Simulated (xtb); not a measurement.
Frequency calculation, with input and output: BSiH3BrClO

BSiH3BrClO, SMILES [SiH3]OB(Cl)Br, computed with GFN2-xTB (xtb 6.7.1).

The geometry was optimised with GFN2-xTB.

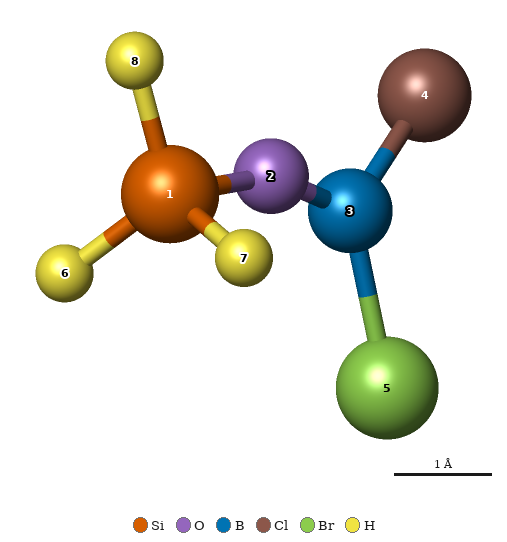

The input geometry (ball-and-stick view, seen at a tilt; atoms are numbered from 1 in the order of the input). Bond lengths as drawn: B–Br 1.90 Å, B–Cl 1.74 Å, B–O 1.30 Å, H–Si 1.46 Å and O–Si 1.64 Å.

**Input (geom.xyz)**
```
8
start
Si    -1.068314    -0.701891    -0.491505
O      0.025514     0.164381     0.370678
B      1.145291     0.774147     0.620002
Cl     1.403780     1.561481     2.150636
Br     2.530281     0.824042    -0.677019
H     -1.327763     0.077918    -1.697983
H     -0.425608    -1.983616    -0.765391
H     -2.191282    -0.773462     0.434783
```

**File input.inp**
```
$hess
   sccacc=1
$end
```

Hardware: 1 thread of Intel Xeon @ 2.70GHz, 189 GiB of memory available, shared host.

Launched with:
```bash
xtb geom.xyz --input input.inp --hess -P 1 > run.log
```

**Output**
```
* xtb version 6.7.1
   ID    Z sym.   atoms
    1   14 Si     1
    2    8 O      2
    3    5 B      3
    4   17 Cl     4
    5   35 Br     5
    6    1 H      6-8

           -------------------------------------------------
          |                Calculation Setup                |
           -------------------------------------------------

          program call               : xtb geom.xyz --input input.inp --hess -P 1
          coordinate file            : geom.xyz
          omp threads                :                     1

           -------------------------------------------------
          |                 G F N 2 - x T B                 |
           -------------------------------------------------

      * Hamiltonian:
        H0-scaling (s, p, d)           1.850000    2.230000    2.230000
        zeta-weighting                 0.500000
      * Dispersion:
        s8                             2.700000
        a1                             0.520000
        a2                             5.000000
        s9                             5.000000
      * Repulsion:
        kExp                           1.500000    1.000000
        rExp                           1.000000
      * Coulomb:
        alpha                          2.000000
        third order                    shell-resolved
        anisotropic                    true
        a3                             3.000000
        a5                             4.000000
        cn-shift                       1.200000
        cn-exp                         4.000000
        max-rad                        5.000000

          ...................................................
          :                      SETUP                      :
          :.................................................:
          :  # basis functions                  41          :
          :  # atomic orbitals                  38          :
          :  # shells                           16          :
          :  # electrons                        30          :
          :  max. iterations                   250          :
          :  Hamiltonian                  GFN2-xTB          :
          :  restarted?                      false          :
          :  GBSA solvation                  false          :
          :  PC potential                    false          :
          :  electronic temp.          300.0000000     K    :
          :  accuracy                    1.0000000          :
          :  -> integral cutoff          0.2500000E+02      :
          :  -> integral neglect         0.1000000E-07      :
          :  -> SCF convergence          0.1000000E-05 Eh   :
          :  -> wf. convergence          0.1000000E-03 e    :
          :  Broyden damping             0.4000000          :
          :  net charge                          0          :
          :  unpaired electrons                  0          :
          ...................................................

 iter      E             dE          RMSdq      gap      omega  full diag
   1    -17.1270618 -0.171271E+02  0.971E+00    6.75       0.0  T
   2    -17.3720149 -0.244953E+00  0.807E+00    3.43       1.0  T
   3    -17.4308124 -0.587975E-01  0.431E+00    4.87       1.0  T
   4    -17.4207421  0.100704E-01  0.294E+00    4.10       1.0  T
   5    -17.4501225 -0.293804E-01  0.119E+00    4.65       1.0  T
   6    -17.4510934 -0.970900E-03  0.520E-01    4.76       1.0  T
   7    -17.4515162 -0.422810E-03  0.336E-01    4.70       1.0  T
   8    -17.4516466 -0.130466E-03  0.221E-01    4.69       1.0  T
   9    -17.4517126 -0.659297E-04  0.120E-01    4.77       1.0  T
  10    -17.4517936 -0.810558E-04  0.603E-02    4.72       1.0  T
  11    -17.4518062 -0.126239E-04  0.463E-02    4.75       1.0  T
  12    -17.4518132 -0.696609E-05  0.267E-02    4.74       1.3  T
  13    -17.4518127  0.491095E-06  0.243E-02    4.73       1.5  T
  14    -17.4518156 -0.287025E-05  0.269E-03    4.74      13.1  T
  15    -17.4518156  0.657330E-08  0.198E-03    4.74      17.9  T
  16    -17.4518156 -0.108185E-07  0.741E-04    4.74      47.7  T
  17    -17.4518156 -0.301020E-08  0.512E-04    4.74      69.0  T

   *** convergence criteria satisfied after 17 iterations ***

         #    Occupation            Energy/Eh            Energy/eV
      -------------------------------------------------------------
         1        2.0000           -1.0676716             -29.0528
       ...           ...                  ...                  ...
         9        2.0000           -0.4772034             -12.9854
        10        2.0000           -0.4694384             -12.7741
        11        2.0000           -0.4535219             -12.3410
        12        2.0000           -0.4520102             -12.2998
        13        2.0000           -0.4453806             -12.1194
        14        2.0000           -0.4379955             -11.9185
        15        2.0000           -0.4310590             -11.7297 (HOMO)
        16                         -0.2569512              -6.9920 (LUMO)
        17                         -0.2221358              -6.0446
        18                         -0.2087460              -5.6803
        19                         -0.1971840              -5.3656
        20                         -0.1227756              -3.3409
       ...                                ...                  ...
        38                          0.8323852              22.6504
      -------------------------------------------------------------
                  HL-Gap            0.1741078 Eh            4.7377 eV
             Fermi-level           -0.3440051 Eh           -9.3609 eV

 SCC (total)                   0 d,  0 h,  0 min,  0.009 sec
 SCC setup                      ...        0 min,  0.000 sec (  0.966%)
 Dispersion                     ...        0 min,  0.000 sec (  0.302%)
 classical contributions        ...        0 min,  0.000 sec (  0.133%)
 integral evaluation            ...        0 min,  0.001 sec ( 15.349%)
 iterations                     ...        0 min,  0.005 sec ( 58.018%)
 molecular gradient             ...        0 min,  0.002 sec ( 24.308%)
 printout                       ...        0 min,  0.000 sec (  0.847%)

         :::::::::::::::::::::::::::::::::::::::::::::::::::::
         ::                     SUMMARY                     ::
         :::::::::::::::::::::::::::::::::::::::::::::::::::::
         :: total energy             -17.375495360089 Eh    ::
         :: gradient norm              0.000062671003 Eh/a0 ::
         :: HOMO-LUMO gap              4.737715664532 eV    ::
         ::.................................................::
         :: SCC energy               -17.451809334084 Eh    ::
         :: -> isotropic ES            0.079677342906 Eh    ::
         :: -> anisotropic ES         -0.009520053263 Eh    ::
         :: -> anisotropic XC         -0.022981695781 Eh    ::
         :: -> dispersion             -0.006169714057 Eh    ::
         :: repulsion energy           0.076313973995 Eh    ::
         :: add. restraining           0.000000000000 Eh    ::
         :: total charge               0.000000000000 e     ::
         :::::::::::::::::::::::::::::::::::::::::::::::::::::

           -------------------------------------------------
          |                Numerical Hessian                |
           -------------------------------------------------
step length          :   0.00500
SCC accuracy         :   1.00000
Hessian scale factor :   1.00000
frozen atoms in %    :   0.00000    0
RMS gradient         :   0.00006
estimated CPU  time      0.01 min

writing file <hessian>.

 projected vibrational frequencies (cm⁻¹)
eigval :       -0.00    -0.00     0.00     0.00     0.00     0.00
eigval :      -54.96    40.36   100.08   186.92   306.01   360.39
eigval :      431.80   617.66   620.87   719.29   744.54   757.59
eigval :      778.60   813.23  1396.75  2290.58  2298.67  2317.69
           -------------------------------------------------
          |                Property Printout                |
           -------------------------------------------------

    * Orbital Energies and Occupations

         #    Occupation            Energy/Eh            Energy/eV
      -------------------------------------------------------------
         1        2.0000           -1.0676708             -29.0528
       ...           ...                  ...                  ...
         3        2.0000           -0.8039956             -21.8778
         4        2.0000           -0.7164562             -19.4958
         5        2.0000           -0.5838947             -15.8886
         6        2.0000           -0.5669730             -15.4281
         7        2.0000           -0.5617255             -15.2853
         8        2.0000           -0.5248146             -14.2809
         9        2.0000           -0.4772025             -12.9853
        10        2.0000           -0.4694373             -12.7740
        11        2.0000           -0.4535212             -12.3409
        12        2.0000           -0.4520095             -12.2998
        13        2.0000           -0.4453802             -12.1194
        14        2.0000           -0.4379955             -11.9185
        15        2.0000           -0.4310594             -11.7297 (HOMO)
        16                         -0.2569485              -6.9919 (LUMO)
        17                         -0.2221329              -6.0445
        18                         -0.2087439              -5.6802
        19                         -0.1971817              -5.3656
        20                         -0.1227743              -3.3409
        21                         -0.0714631              -1.9446
        22                         -0.0386915              -1.0528
        23                         -0.0259350              -0.7057
        24                          0.0026593               0.0724
        25                          0.0031790               0.0865
        26                          0.0039801               0.1083
       ...                                ...                  ...
        38                          0.8323873              22.6504
      -------------------------------------------------------------
                  HL-Gap            0.1741108 Eh            4.7378 eV
             Fermi-level           -0.3440040 Eh           -9.3608 eV

     #   Z          covCN         q      C6AA      α(0)
     1  14 Si       3.546     0.532    98.327    19.105
     2   8 O        1.589    -0.421    21.298     6.228
     3   5 B        2.478     0.512    16.386     7.142
     4  17 Cl       0.961    -0.260   107.437    15.858
     5  35 Br       1.003    -0.191   190.324    22.244
     6   1 H        0.919    -0.056     4.242     3.221
     7   1 H        0.919    -0.056     4.242     3.221
     8   1 H        0.920    -0.060     4.337     3.257

 Mol. C6AA /au·bohr⁶  :       2367.952356
 Mol. C8AA /au·bohr⁸  :     106606.705341
 Mol. α(0) /au        :         80.275445

Wiberg/Mayer (AO) data.
largest (>0.10) Wiberg bond orders for each atom

 ---------------------------------------------------------------------------
     #   Z sym  total        # sym  WBO       # sym  WBO       # sym  WBO
 ---------------------------------------------------------------------------
     1  14 Si   3.680 --     2 O    0.918     6 H    0.899     7 H    0.899
                             8 H    0.898
     2   8 O    2.391 --     3 B    1.314     1 Si   0.918
     3   5 B    3.388 --     2 O    1.314     4 Cl   1.033     5 Br   1.018
     4  17 Cl   1.150 --     3 B    1.033
     5  35 Br   1.112 --     3 B    1.018
     6   1 H    0.997 --     1 Si   0.899
     7   1 H    0.997 --     1 Si   0.899
     8   1 H    0.996 --     1 Si   0.898
 ---------------------------------------------------------------------------

Topologies differ in total number of bonds
Writing topology from bond orders to xtbtopo.mol

molecular dipole:
                 x           y           z       tot (Debye)
 q only:       -1.158      -0.865      -0.792
   full:       -1.911      -0.666       0.430       5.259
Molecule has the following symmetry elements: (sigma)
It seems to be the Cs point group
molecular quadrupole (traceless):
                xx          xy          yy          xz          yz          zz
 q only:       -0.019      -1.395       2.063       0.492      -2.262      -2.044
  q+dip:       -9.497      -5.696       8.251       7.916      -0.815       1.245
   full:       -8.837      -4.672       8.052       8.667      -0.293       0.785

           -------------------------------------------------
          |               Frequency Printout                |
           -------------------------------------------------
 projected vibrational frequencies (cm⁻¹)
eigval :       -0.00    -0.00     0.00     0.00     0.00     0.00
eigval :      -54.96    40.36   100.08   186.92   306.01   360.39
eigval :      431.80   617.66   620.87   719.29   744.54   757.59
eigval :      778.60   813.23  1396.75  2290.58  2298.67  2317.69
 reduced masses (amu)
   1: 26.13   2: 47.98   3: 39.48   4: 58.89   5: 61.55   6: 43.90   7:  2.25   8: 36.52
   9: 16.77  10: 42.35  11: 27.08  12: 38.56  13: 12.44  14:  3.71  15:  3.17  16: 12.94
  17:  2.35  18:  3.60  19: 15.84  20:  5.36  21: 13.41  22:  2.18  23:  1.75  24:  1.62
 IR intensities (km·mol⁻¹)
   1:  1.60   2:  0.13   3:  0.32   4:  0.44   5:  1.42   6:  0.48   7:  0.15   8:  2.07
   9:  0.75  10:  9.47  11: 10.95  12: 19.65  13: 61.73  14: 76.09  15: 62.33  16: 56.28
  17:180.77  18:276.69  19:  2.46  20:521.36  21:871.78  22:256.97  23:160.74  24:173.77
 Raman intensities (Ä⁴*amu⁻¹)
   1:  0.00   2:  0.00   3:  0.00   4:  0.00   5:  0.00   6:  0.00   7:  0.00   8:  0.00
   9:  0.00  10:  0.00  11:  0.00  12:  0.00  13:  0.00  14:  0.00  15:  0.00  16:  0.00
  17:  0.00  18:  0.00  19:  0.00  20:  0.00  21:  0.00  22:  0.00  23:  0.00  24:  0.00
 output can be read by thermo (or use thermo option).
 writing <g98.out> molden fake output.
 recommended (thermochemical) frequency scaling factor: 1.0
           -------------------------------------------------
          |             Thermodynamic Functions             |
           -------------------------------------------------

cs  symmetry found (for desy threshold:  0.10E+00) used in thermo

          ...................................................
          :                      SETUP                      :
          :.................................................:
          :  # frequencies                          17      :
          :  # imaginary freq.                       1      :
          :  linear?                             false      :
          :  only rotor calc.                    false      :
          :  symmetry                               cs      :
          :  rotational number                       1      :
          :  scaling factor                  1.0000000      :
          :  rotor cutoff                   50.0000000 cm⁻¹ :
          :  imag. cutoff                  -20.0000000 cm⁻¹ :
          :.................................................:

    mode    ω/cm⁻¹     T·S(HO)/kcal·mol⁻¹    T·S(FR)/kcal·mol⁻¹   T·S(vib)
   ------------------------------------------------------------------------
       1     40.36    -1.56264 ( 29.81%)    -1.11968 ( 70.19%)    -1.25173
       2    100.08    -1.02944 ( 94.14%)    -0.85086 (  5.86%)    -1.01896
       3    186.92    -0.67326 ( 99.49%)    -0.66584 (  0.51%)    -0.67322
   ------------------------------------------------------------------------

   temp. (K)  partition function   enthalpy   heat capacity  entropy
                                   cal/mol     cal/K/mol   cal/K/mol   J/K/mol
 298.15  VIB   56.3                 2493.162     15.330     15.295
         ROT  0.604E+06              888.752      2.981     29.434
         INT  0.340E+08             3381.914     18.311     44.729
         TR   0.221E+28             1481.254      4.968     41.338
         TOT                        4863.1680    23.2788    86.0671   360.1049

       T/K    H(0)-H(T)+PV         H(T)/Eh          T*S/Eh         G(T)/Eh
   ------------------------------------------------------------------------
    298.15    0.774995E-02    0.414236E-01    0.408933E-01    0.530361E-03
   ------------------------------------------------------------------------

         :::::::::::::::::::::::::::::::::::::::::::::::::::::
         ::                  THERMODYNAMIC                  ::
         :::::::::::::::::::::::::::::::::::::::::::::::::::::
         :: total free energy         -17.374964999724 Eh   ::
         ::.................................................::
         :: total energy              -17.375495361048 Eh   ::
         :: zero point energy           0.033673682753 Eh   ::
         :: G(RRHO) w/o ZPVE           -0.033143321429 Eh   ::
         :: G(RRHO) contrib.            0.000530361324 Eh   ::
         :::::::::::::::::::::::::::::::::::::::::::::::::::::
imag cut-off (cm-1) :    5.00
 found            1  significant imaginary frequency
 writing imag mode distorted coords to xtbhess.xyz
 for further optimization.

           -------------------------------------------------
          | TOTAL ENERGY              -17.375495361048 Eh   |
          | TOTAL ENTHALPY            -17.334071726799 Eh   |
          | TOTAL FREE ENERGY         -17.374964999724 Eh   |
          | GRADIENT NORM               0.000063423548 Eh/α |
          | HOMO-LUMO GAP               4.737796665223 eV   |
           -------------------------------------------------

------------------------------------------------------------------------
------------------------------------------------------------------------
 total:
 *  cpu-time:     0 d,  0 h,  0 min,  0.325 sec
 * ratio c/w:     0.988 speedup
 SCF:
 *  cpu-time:     0 d,  0 h,  0 min,  0.009 sec
 * ratio c/w:     0.990 speedup
 analytical hessian:
 *  cpu-time:     0 d,  0 h,  0 min,  0.304 sec
 * ratio c/w:     0.988 speedup
```

**File vibspectrum**
```
$vibrational spectrum
#  mode     symmetry     wave number   IR intensity    selection rules
#                         cm**(-1)      (km*mol⁻¹)        IR
     1                      -0.00         0.00000          -
     2                      -0.00         0.00000          -
     3                       0.00         0.00000          -
     4                       0.00         0.00000          -
     5                       0.00         0.00000          -
     6                       0.00         0.00000          -
     7        a            -54.96         0.14600         YES
     8        a             40.36         2.07302         YES
     9        a            100.08         0.75436         YES
    10        a            186.92         9.46952         YES
    11        a            306.01        10.95156         YES
    12        a            360.39        19.65257         YES
    13        a            431.80        61.72638         YES
    14        a            617.66        76.08620         YES
    15        a            620.87        62.32881         YES
    16        a            719.29        56.28208         YES
    17        a            744.54       180.76512         YES
    18        a            757.59       276.68734         YES
    19        a            778.60         2.45762         YES
    20        a            813.23       521.36088         YES
    21        a           1396.75       871.77958         YES
    22        a           2290.58       256.97490         YES
    23        a           2298.67       160.73854         YES
    24        a           2317.69       173.77498         YES
$end
```

**Standard error**
```
normal termination of xtb
```

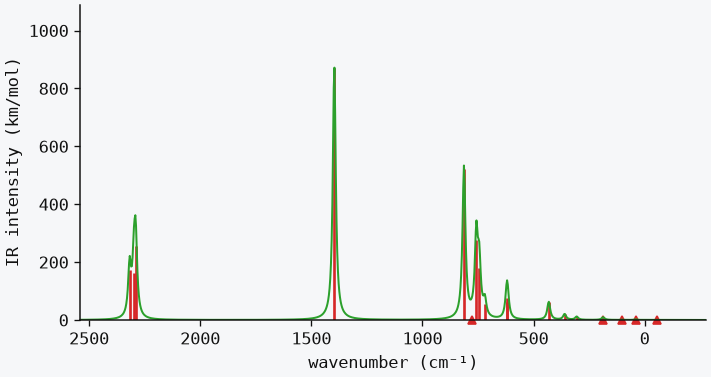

Harmonic infrared spectrum, unscaled: sticks (degenerate modes added up, dark ones marked on the axis) with a Lorentzian envelope of 16 cm⁻¹ full width, scaled to the tallest stick; imaginary modes are drawn at negative wavenumbers. 18 modes from 55i to 2318 cm⁻¹, 1 imaginary beyond 8i (55i cm⁻¹): not a clean minimum; so soft a mode can be a shallow saddle, an incomplete relaxation or noise of the force constants. The strongest line is at 1397 cm⁻¹ (872 km/mol).

**Summary**

```csv
quantity,value
outcome,converged
electrons treated,30
total energy,−17.375495 hartree
dispersion energy,−0.006170 hartree
basis functions,41
HOMO,−11.73 eV
LUMO,−6.99 eV
zero-point energy,0.033674 hartree
dipole moment,5.26 D
"wavenumbers, lowest and highest",55i and 2318 cm⁻¹
peak memory,0.07 GiB
```

**Notes**

Settings chosen away from the usual ones: method = gfn2-xtb; task = frequencies; x = {"hess_scc_accuracy": 1}; geo = {"prev": "A"}.
